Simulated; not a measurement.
**Molecular dynamics of CH5ClZn (part 1 of 4)**

The run: molecular dynamics of CH5ClZn. Method and program: RKS B3LYP/def2-SVP.

It belongs to a series of runs on one base structure; here: dynamics from the highest image of the converged band. Figures and captions count atoms from 1; the log counts them from 0 in places.

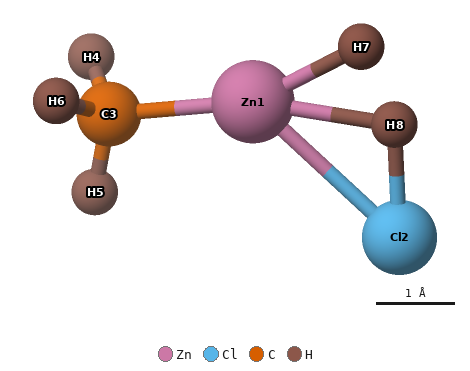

*The starting structure (ball-and-stick view, seen at a tilt; atoms are numbered from 1 in the order of the input). Sticks mark near contacts.*

### Input
```yaml
crystal:
  periodic: [false, false, false]
  atoms:
    - { symbol: Zn, position_ang: [0.814798, -0.225958, -0.218126] }
    - { symbol: Cl, position_ang: [-0.112213, 0.032034, 2.175061] }
    - { symbol: C, position_ang: [-0.082606, 0.021985, -1.931488] }
    - { symbol: H, position_ang: [-0.049088, -0.90545, -2.523634] }
    - { symbol: H, position_ang: [-1.134234, 0.297854, -1.767701] }
    - { symbol: H, position_ang: [0.405321, 0.820544, -2.511374] }
    - { symbol: H, position_ang: [2.059397, -0.570153, 0.870893] }
    - { symbol: H, position_ang: [1.263824, -0.349355, 1.618267] }
basis:
  gaussian: { orbitals: def2-SVP }
hamiltonian:
  xc: b3lyp
md:
  timestep: 0.5
  n_steps: 200
  ensemble: nve
  temperature: 300.0
  initial_velocities: maxwell_boltzmann
  seed: 9229
```

Run on 2 threads of Arm Neoverse V2, 24 GiB of memory available, shared host.

Launched with:
```bash
dft run input.yaml --threads 2 --pin off --max-ram 3072MiB --backend cpu --events-out ev --progress --plain --runs-dir out
```

### Output
```
Engine: dft, aarch64-unknown-linux-gnu
Functional definition: B3LYP
  parameter a0 = 0.2
  parameter ax = 0.72
  parameter ac = 0.81
  exchange = (1 - a0 - ax)*slater_x + ax*b88_x + a0*exact_x
  correlation = (1 - ac)*vwn_rpa_c + ac*lyp_c
926 factors; integrals over basis functions are off by at most 3.3e-4 eV
mean field evaluation 1: about -62043.0091 eV, gradient 5.9e1 eV
mean field evaluation 2: about -62033.4689 eV, gradient 8.4e1 eV
mean field evaluation 4: about -62050.4833 eV, gradient 2.1e0 eV
mean field evaluation 8: about -62050.5388 eV, gradient 5.5e-2 eV
mean field evaluation 16: about -62050.5388 eV, gradient 8.5e-6 eV
mean field -62050.53880489 eV, -2280.3152417139 hartree, gradient 8.5e-6 eV, S^2 0.000000; 0 other end points of the search recorded, 0 dependent functions left out
the calculation of the forces begins
reference -62050.53904530 eV, -2280.3152505486 hartree; 29, 29 occupied and 59, 59 virtual orbitals, 926 factors
md step     0: t =     0.00 fs  T =   300.0 K  F+E_penalty+E_count = -62050.53880489 eV  E_kin = 0.232668 eV  conserved = -62050.30613689 eV  (27 SCF iters)
these checks for a lower state are left out or cut short: starts, cluster_reference, orbital_swaps, neighbouring_geometries, increment
926 factors; integrals over basis functions are off by at most 3.3e-4 eV
mean field -62050.53332031 eV, -2280.3150401592 hartree, gradient 8.0e-6 eV, S^2 0.000000; 0 other end points of the search recorded, 0 dependent functions left out
the calculation of the forces begins
reference -62050.53356087 eV, -2280.3150489999 hartree; 29, 29 occupied and 59, 59 virtual orbitals, 926 factors
md step     1: t =     0.50 fs  T =   293.1 K  F+E_penalty+E_count = -62050.53332031 eV  E_kin = 0.227290 eV  conserved = -62050.30603013 eV  (32 SCF iters)
[... from here on the SCF iterations and repeated set-up lines of each step are left out, up to the last step ...]
md step     2: t =     1.00 fs  T =   273.6 K  F+E_penalty+E_count = -62050.51800684 eV  E_kin = 0.212213 eV  conserved = -62050.30579411 eV  (31 SCF iters)
md step     3: t =     1.50 fs  T =   246.3 K  F+E_penalty+E_count = -62050.49649476 eV  E_kin = 0.190990 eV  conserved = -62050.30550502 eV  (30 SCF iters)
md step     4: t =     2.00 fs  T =   216.7 K  F+E_penalty+E_count = -62050.47329678 eV  E_kin = 0.168058 eV  conserved = -62050.30523834 eV  (25 SCF iters)
md step     5: t =     2.50 fs  T =   190.3 K  F+E_penalty+E_count = -62050.45260934 eV  E_kin = 0.147557 eV  conserved = -62050.30505230 eV  (25 SCF iters)
md step     6: t =     3.00 fs  T =   170.7 K  F+E_penalty+E_count = -62050.43737223 eV  E_kin = 0.132392 eV  conserved = -62050.30498015 eV  (23 SCF iters)
md step     7: t =     3.50 fs  T =   159.5 K  F+E_penalty+E_count = -62050.42872226 eV  E_kin = 0.123693 eV  conserved = -62050.30502901 eV  (25 SCF iters)
md step     8: t =     4.00 fs  T =   155.6 K  F+E_penalty+E_count = -62050.42587642 eV  E_kin = 0.120696 eV  conserved = -62050.30518092 eV  (25 SCF iters)
md step     9: t =     4.50 fs  T =   156.1 K  F+E_penalty+E_count = -62050.42642941 eV  E_kin = 0.121034 eV  conserved = -62050.30539524 eV  (25 SCF iters)
md step    10: t =     5.00 fs  T =   156.5 K  F+E_penalty+E_count = -62050.42702409 eV  E_kin = 0.121412 eV  conserved = -62050.30561166 eV  (25 SCF iters)
md step    11: t =     5.50 fs  T =   152.9 K  F+E_penalty+E_count = -62050.42432824 eV  E_kin = 0.118570 eV  conserved = -62050.30575842 eV  (30 SCF iters)
md step    12: t =     6.00 fs  T =   142.4 K  F+E_penalty+E_count = -62050.41617324 eV  E_kin = 0.110404 eV  conserved = -62050.30576881 eV  (31 SCF iters)
md step    13: t =     6.50 fs  T =   125.0 K  F+E_penalty+E_count = -62050.40257264 eV  E_kin = 0.096963 eV  conserved = -62050.30560964 eV  (31 SCF iters)
md step    14: t =     7.00 fs  T =   104.3 K  F+E_penalty+E_count = -62050.38618251 eV  E_kin = 0.080871 eV  conserved = -62050.30531126 eV  (24 SCF iters)
md step    15: t =     7.50 fs  T =    86.1 K  F+E_penalty+E_count = -62050.37176627 eV  E_kin = 0.066789 eV  conserved = -62050.30497716 eV  (24 SCF iters)
md step    16: t =     8.00 fs  T =    77.1 K  F+E_penalty+E_count = -62050.36456237 eV  E_kin = 0.059812 eV  conserved = -62050.30475043 eV  (25 SCF iters)
md step    17: t =     8.50 fs  T =    81.7 K  F+E_penalty+E_count = -62050.36809382 eV  E_kin = 0.063352 eV  conserved = -62050.30474152 eV  (25 SCF iters)
md step    18: t =     9.00 fs  T =   100.0 K  F+E_penalty+E_count = -62050.38249781 eV  E_kin = 0.077535 eV  conserved = -62050.30496326 eV  (24 SCF iters)
md step    19: t =     9.50 fs  T =   127.7 K  F+E_penalty+E_count = -62050.40433732 eV  E_kin = 0.099016 eV  conserved = -62050.30532131 eV  (24 SCF iters)
md step    20: t =    10.00 fs  T =   157.8 K  F+E_penalty+E_count = -62050.42802528 eV  E_kin = 0.122355 eV  conserved = -62050.30567064 eV  (28 SCF iters)
md step    21: t =    10.50 fs  T =   183.3 K  F+E_penalty+E_count = -62050.44804035 eV  E_kin = 0.142148 eV  conserved = -62050.30589190 eV  (30 SCF iters)
md step    22: t =    11.00 fs  T =   199.7 K  F+E_penalty+E_count = -62050.46078711 eV  E_kin = 0.154847 eV  conserved = -62050.30593964 eV  (30 SCF iters)
md step    23: t =    11.50 fs  T =   205.7 K  F+E_penalty+E_count = -62050.46536198 eV  E_kin = 0.159520 eV  conserved = -62050.30584246 eV  (30 SCF iters)
md step    24: t =    12.00 fs  T =   203.1 K  F+E_penalty+E_count = -62050.46318555 eV  E_kin = 0.157517 eV  conserved = -62050.30566848 eV  (30 SCF iters)
md step    25: t =    12.50 fs  T =   195.3 K  F+E_penalty+E_count = -62050.45696819 eV  E_kin = 0.151475 eV  conserved = -62050.30549326 eV  (29 SCF iters)
md step    26: t =    13.00 fs  T =   185.9 K  F+E_penalty+E_count = -62050.44955784 eV  E_kin = 0.144190 eV  conserved = -62050.30536809 eV  (29 SCF iters)
md step    27: t =    13.50 fs  T =   177.7 K  F+E_penalty+E_count = -62050.44310042 eV  E_kin = 0.137786 eV  conserved = -62050.30531396 eV  (29 SCF iters)
md step    28: t =    14.00 fs  T =   171.9 K  F+E_penalty+E_count = -62050.43866338 eV  E_kin = 0.133338 eV  conserved = -62050.30532494 eV  (29 SCF iters)
md step    29: t =    14.50 fs  T =   168.8 K  F+E_penalty+E_count = -62050.43628242 eV  E_kin = 0.130903 eV  conserved = -62050.30537922 eV  (28 SCF iters)
md step    30: t =    15.00 fs  T =   167.4 K  F+E_penalty+E_count = -62050.43527367 eV  E_kin = 0.129824 eV  conserved = -62050.30544994 eV  (29 SCF iters)
md step    31: t =    15.50 fs  T =   166.5 K  F+E_penalty+E_count = -62050.43464152 eV  E_kin = 0.129127 eV  conserved = -62050.30551426 eV  (28 SCF iters)
md step    32: t =    16.00 fs  T =   164.9 K  F+E_penalty+E_count = -62050.43345535 eV  E_kin = 0.127901 eV  conserved = -62050.30555455 eV  (29 SCF iters)
md step    33: t =    16.50 fs  T =   161.9 K  F+E_penalty+E_count = -62050.43115407 eV  E_kin = 0.125597 eV  conserved = -62050.30555682 eV  (29 SCF iters)
md step    34: t =    17.00 fs  T =   157.7 K  F+E_penalty+E_count = -62050.42778943 eV  E_kin = 0.122279 eV  conserved = -62050.30551044 eV  (30 SCF iters)
md step    35: t =    17.50 fs  T =   153.2 K  F+E_penalty+E_count = -62050.42419938 eV  E_kin = 0.118786 eV  conserved = -62050.30541321 eV  (29 SCF iters)
md step    36: t =    18.00 fs  T =   150.5 K  F+E_penalty+E_count = -62050.42200736 eV  E_kin = 0.116721 eV  conserved = -62050.30528646 eV  (29 SCF iters)
md step    37: t =    18.50 fs  T =   152.2 K  F+E_penalty+E_count = -62050.42325023 eV  E_kin = 0.118069 eV  conserved = -62050.30518129 eV  (30 SCF iters)
md step    38: t =    19.00 fs  T =   160.4 K  F+E_penalty+E_count = -62050.42956112 eV  E_kin = 0.124398 eV  conserved = -62050.30516310 eV  (30 SCF iters)
md step    39: t =    19.50 fs  T =   175.2 K  F+E_penalty+E_count = -62050.44117191 eV  E_kin = 0.135900 eV  conserved = -62050.30527206 eV  (30 SCF iters)
md step    40: t =    20.00 fs  T =   194.5 K  F+E_penalty+E_count = -62050.45632073 eV  E_kin = 0.150832 eV  conserved = -62050.30548896 eV  (28 SCF iters)
md step    41: t =    20.50 fs  T =   213.8 K  F+E_penalty+E_count = -62050.47156122 eV  E_kin = 0.165825 eV  conserved = -62050.30573670 eV  (29 SCF iters)
md step    42: t =    21.00 fs  T =   228.3 K  F+E_penalty+E_count = -62050.48294748 eV  E_kin = 0.177029 eV  conserved = -62050.30591877 eV  (30 SCF iters)
md step    43: t =    21.50 fs  T =   234.1 K  F+E_penalty+E_count = -62050.48751563 eV  E_kin = 0.181547 eV  conserved = -62050.30596834 eV  (30 SCF iters)
md step    44: t =    22.00 fs  T =   230.1 K  F+E_penalty+E_count = -62050.48433381 eV  E_kin = 0.178460 eV  conserved = -62050.30587417 eV  (30 SCF iters)
md step    45: t =    22.50 fs  T =   218.0 K  F+E_penalty+E_count = -62050.47471337 eV  E_kin = 0.169037 eV  conserved = -62050.30567640 eV  (31 SCF iters)
md step    46: t =    23.00 fs  T =   201.4 K  F+E_penalty+E_count = -62050.46163795 eV  E_kin = 0.156201 eV  conserved = -62050.30543675 eV  (30 SCF iters)
md step    47: t =    23.50 fs  T =   185.1 K  F+E_penalty+E_count = -62050.44879871 eV  E_kin = 0.143581 eV  conserved = -62050.30521783 eV  (30 SCF iters)
md step    48: t =    24.00 fs  T =   173.5 K  F+E_penalty+E_count = -62050.43962215 eV  E_kin = 0.134560 eV  conserved = -62050.30506264 eV  (25 SCF iters)
md step    49: t =    24.50 fs  T =   169.6 K  F+E_penalty+E_count = -62050.43656248 eV  E_kin = 0.131568 eV  conserved = -62050.30499435 eV  (23 SCF iters)
md step    50: t =    25.00 fs  T =   175.0 K  F+E_penalty+E_count = -62050.44070941 eV  E_kin = 0.135689 eV  conserved = -62050.30502006 eV  (23 SCF iters)
md step    51: t =    25.50 fs  T =   188.9 K  F+E_penalty+E_count = -62050.45166128 eV  E_kin = 0.146526 eV  conserved = -62050.30513533 eV  (23 SCF iters)
md step    52: t =    26.00 fs  T =   209.2 K  F+E_penalty+E_count = -62050.46759802 eV  E_kin = 0.162272 eV  conserved = -62050.30532584 eV  (29 SCF iters)
md step    53: t =    26.50 fs  T =   232.1 K  F+E_penalty+E_count = -62050.48553746 eV  E_kin = 0.179974 eV  conserved = -62050.30556318 eV  (30 SCF iters)
md step    54: t =    27.00 fs  T =   252.7 K  F+E_penalty+E_count = -62050.50181826 eV  E_kin = 0.196016 eV  conserved = -62050.30580245 eV  (29 SCF iters)
md step    55: t =    27.50 fs  T =   266.7 K  F+E_penalty+E_count = -62050.51283904 eV  E_kin = 0.206855 eV  conserved = -62050.30598407 eV  (29 SCF iters)
md step    56: t =    28.00 fs  T =   270.7 K  F+E_penalty+E_count = -62050.51599695 eV  E_kin = 0.209949 eV  conserved = -62050.30604789 eV  (29 SCF iters)
md step    57: t =    28.50 fs  T =   263.9 K  F+E_penalty+E_count = -62050.51060127 eV  E_kin = 0.204644 eV  conserved = -62050.30595721 eV  (29 SCF iters)
md step    58: t =    29.00 fs  T =   248.4 K  F+E_penalty+E_count = -62050.49839107 eV  E_kin = 0.192668 eV  conserved = -62050.30572329 eV  (29 SCF iters)
md step    59: t =    29.50 fs  T =   229.4 K  F+E_penalty+E_count = -62050.48329124 eV  E_kin = 0.177875 eV  conserved = -62050.30541609 eV  (28 SCF iters)
md step    60: t =    30.00 fs  T =   212.9 K  F+E_penalty+E_count = -62050.47028943 eV  E_kin = 0.165147 eV  conserved = -62050.30514289 eV  (27 SCF iters)
md step    61: t =    30.50 fs  T =   204.7 K  F+E_penalty+E_count = -62050.46376591 eV  E_kin = 0.158762 eV  conserved = -62050.30500383 eV  (29 SCF iters)
md step    62: t =    31.00 fs  T =   207.5 K  F+E_penalty+E_count = -62050.46595697 eV  E_kin = 0.160910 eV  conserved = -62050.30504658 eV  (29 SCF iters)
md step    63: t =    31.50 fs  T =   220.5 K  F+E_penalty+E_count = -62050.47622878 eV  E_kin = 0.170982 eV  conserved = -62050.30524715 eV  (25 SCF iters)
md step    64: t =    32.00 fs  T =   239.7 K  F+E_penalty+E_count = -62050.49144926 eV  E_kin = 0.185924 eV  conserved = -62050.30552567 eV  (29 SCF iters)
md step    65: t =    32.50 fs  T =   259.7 K  F+E_penalty+E_count = -62050.50722346 eV  E_kin = 0.201439 eV  conserved = -62050.30578399 eV  (29 SCF iters)
md step    66: t =    33.00 fs  T =   275.2 K  F+E_penalty+E_count = -62050.51940869 eV  E_kin = 0.213460 eV  conserved = -62050.30594826 eV  (29 SCF iters)
md step    67: t =    33.50 fs  T =   282.8 K  F+E_penalty+E_count = -62050.52528169 eV  E_kin = 0.219293 eV  conserved = -62050.30598852 eV  (29 SCF iters)
md step    68: t =    34.00 fs  T =   281.2 K  F+E_penalty+E_count = -62050.52402201 eV  E_kin = 0.218101 eV  conserved = -62050.30592067 eV  (31 SCF iters)
md step    69: t =    34.50 fs  T =   271.7 K  F+E_penalty+E_count = -62050.51652602 eV  E_kin = 0.210745 eV  conserved = -62050.30578082 eV  (30 SCF iters)
md step    70: t =    35.00 fs  T =   256.9 K  F+E_penalty+E_count = -62050.50485674 eV  E_kin = 0.199247 eV  conserved = -62050.30560933 eV  (30 SCF iters)
md step    71: t =    35.50 fs  T =   240.0 K  F+E_penalty+E_count = -62050.49161054 eV  E_kin = 0.186170 eV  conserved = -62050.30544103 eV  (30 SCF iters)
md step    72: t =    36.00 fs  T =   224.4 K  F+E_penalty+E_count = -62050.47935985 eV  E_kin = 0.174056 eV  conserved = -62050.30530434 eV  (30 SCF iters)
md step    73: t =    36.50 fs  T =   212.7 K  F+E_penalty+E_count = -62050.47020483 eV  E_kin = 0.164985 eV  conserved = -62050.30521935 eV  (30 SCF iters)
md step    74: t =    37.00 fs  T =   206.6 K  F+E_penalty+E_count = -62050.46545231 eV  E_kin = 0.160256 eV  conserved = -62050.30519601 eV  (23 SCF iters)
md step    75: t =    37.50 fs  T =   206.6 K  F+E_penalty+E_count = -62050.46546756 eV  E_kin = 0.160239 eV  conserved = -62050.30522904 eV  (25 SCF iters)
md step    76: t =    38.00 fs  T =   212.1 K  F+E_penalty+E_count = -62050.46976696 eV  E_kin = 0.164471 eV  conserved = -62050.30529614 eV  (24 SCF iters)
md step    77: t =    38.50 fs  T =   221.8 K  F+E_penalty+E_count = -62050.47736494 eV  E_kin = 0.172000 eV  conserved = -62050.30536509 eV  (24 SCF iters)
md step    78: t =    39.00 fs  T =   234.5 K  F+E_penalty+E_count = -62050.48726385 eV  E_kin = 0.181855 eV  conserved = -62050.30540862 eV  (24 SCF iters)
md step    79: t =    39.50 fs  T =   249.4 K  F+E_penalty+E_count = -62050.49884949 eV  E_kin = 0.193426 eV  conserved = -62050.30542373 eV  (30 SCF iters)
md step    80: t =    40.00 fs  T =   266.2 K  F+E_penalty+E_count = -62050.51191751 eV  E_kin = 0.206478 eV  conserved = -62050.30543959 eV  (27 SCF iters)
md step    81: t =    40.50 fs  T =   284.6 K  F+E_penalty+E_count = -62050.52622610 eV  E_kin = 0.220723 eV  conserved = -62050.30550289 eV  (30 SCF iters)
md step    82: t =    41.00 fs  T =   303.2 K  F+E_penalty+E_count = -62050.54081268 eV  E_kin = 0.235172 eV  conserved = -62050.30564098 eV  (30 SCF iters)
md step    83: t =    41.50 fs  T =   319.5 K  F+E_penalty+E_count = -62050.55361857 eV  E_kin = 0.247792 eV  conserved = -62050.30582690 eV  (30 SCF iters)
md step    84: t =    42.00 fs  T =   330.0 K  F+E_penalty+E_count = -62050.56191506 eV  E_kin = 0.255936 eV  conserved = -62050.30597909 eV  (31 SCF iters)
md step    85: t =    42.50 fs  T =   332.0 K  F+E_penalty+E_count = -62050.56351821 eV  E_kin = 0.257512 eV  conserved = -62050.30600606 eV  (29 SCF iters)
md step    86: t =    43.00 fs  T =   325.3 K  F+E_penalty+E_count = -62050.55813102 eV  E_kin = 0.252262 eV  conserved = -62050.30586885 eV  (29 SCF iters)
md step    87: t =    43.50 fs  T =   312.4 K  F+E_penalty+E_count = -62050.54789639 eV  E_kin = 0.242280 eV  conserved = -62050.30561648 eV  (29 SCF iters)
md step    88: t =    44.00 fs  T =   298.2 K  F+E_penalty+E_count = -62050.53665897 eV  E_kin = 0.231296 eV  conserved = -62050.30536276 eV  (29 SCF iters)
md step    89: t =    44.50 fs  T =   287.6 K  F+E_penalty+E_count = -62050.52828222 eV  E_kin = 0.223067 eV  conserved = -62050.30521496 eV  (29 SCF iters)
md step    90: t =    45.00 fs  T =   283.4 K  F+E_penalty+E_count = -62050.52502575 eV  E_kin = 0.219810 eV  conserved = -62050.30521604 eV  (29 SCF iters)
md step    91: t =    45.50 fs  T =   285.7 K  F+E_penalty+E_count = -62050.52688457 eV  E_kin = 0.221557 eV  conserved = -62050.30532763 eV  (29 SCF iters)
md step    92: t =    46.00 fs  T =   292.2 K  F+E_penalty+E_count = -62050.53211170 eV  E_kin = 0.226640 eV  conserved = -62050.30547213 eV  (29 SCF iters)
md step    93: t =    46.50 fs  T =   300.2 K  F+E_penalty+E_count = -62050.53836765 eV  E_kin = 0.232785 eV  conserved = -62050.30558290 eV  (30 SCF iters)
md step    94: t =    47.00 fs  T =   307.0 K  F+E_penalty+E_count = -62050.54373914 eV  E_kin = 0.238105 eV  conserved = -62050.30563445 eV  (31 SCF iters)
md step    95: t =    47.50 fs  T =   311.4 K  F+E_penalty+E_count = -62050.54717545 eV  E_kin = 0.241537 eV  conserved = -62050.30563815 eV  (30 SCF iters)
md step    96: t =    48.00 fs  T =   313.0 K  F+E_penalty+E_count = -62050.54838014 eV  E_kin = 0.242761 eV  conserved = -62050.30561887 eV  (30 SCF iters)
md step    97: t =    48.50 fs  T =   311.9 K  F+E_penalty+E_count = -62050.54748577 eV  E_kin = 0.241894 eV  conserved = -62050.30559185 eV  (30 SCF iters)
md step    98: t =    49.00 fs  T =   308.5 K  F+E_penalty+E_count = -62050.54484830 eV  E_kin = 0.239296 eV  conserved = -62050.30555247 eV  (30 SCF iters)
md step    99: t =    49.50 fs  T =   303.8 K  F+E_penalty+E_count = -62050.54111409 eV  E_kin = 0.235632 eV  conserved = -62050.30548249 eV  (26 SCF iters)
md step   100: t =    50.00 fs  T =   299.3 K  F+E_penalty+E_count = -62050.53747134 eV  E_kin = 0.232104 eV  conserved = -62050.30536753 eV  (30 SCF iters)
md step   101: t =    50.50 fs  T =   297.3 K  F+E_penalty+E_count = -62050.53581657 eV  E_kin = 0.230597 eV  conserved = -62050.30521912 eV  (24 SCF iters)
md step   102: t =    51.00 fs  T =   301.0 K  F+E_penalty+E_count = -62050.53852672 eV  E_kin = 0.233443 eV  conserved = -62050.30508413 eV  (24 SCF iters)
md step   103: t =    51.50 fs  T =   312.9 K  F+E_penalty+E_count = -62050.54771385 eV  E_kin = 0.242682 eV  conserved = -62050.30503147 eV  (24 SCF iters)
md step   104: t =    52.00 fs  T =   334.0 K  F+E_penalty+E_count = -62050.56418596 eV  E_kin = 0.259073 eV  conserved = -62050.30511293 eV  (25 SCF iters)
md step   105: t =    52.50 fs  T =   362.7 K  F+E_penalty+E_count = -62050.58666559 eV  E_kin = 0.281333 eV  conserved = -62050.30533287 eV  (30 SCF iters)
md step   106: t =    53.00 fs  T =   394.7 K  F+E_penalty+E_count = -62050.61177234 eV  E_kin = 0.306139 eV  conserved = -62050.30563310 eV  (29 SCF iters)
md step   107: t =    53.50 fs  T =   424.2 K  F+E_penalty+E_count = -62050.63491377 eV  E_kin = 0.328991 eV  conserved = -62050.30592301 eV  (30 SCF iters)
```

Cost: the B3LYP/def2-SVP dynamics run behind this (8 atoms in its input) took 5.6 min of wall time on 2 threads of Arm Neoverse V2. The machine was shared, and the program was a development build.
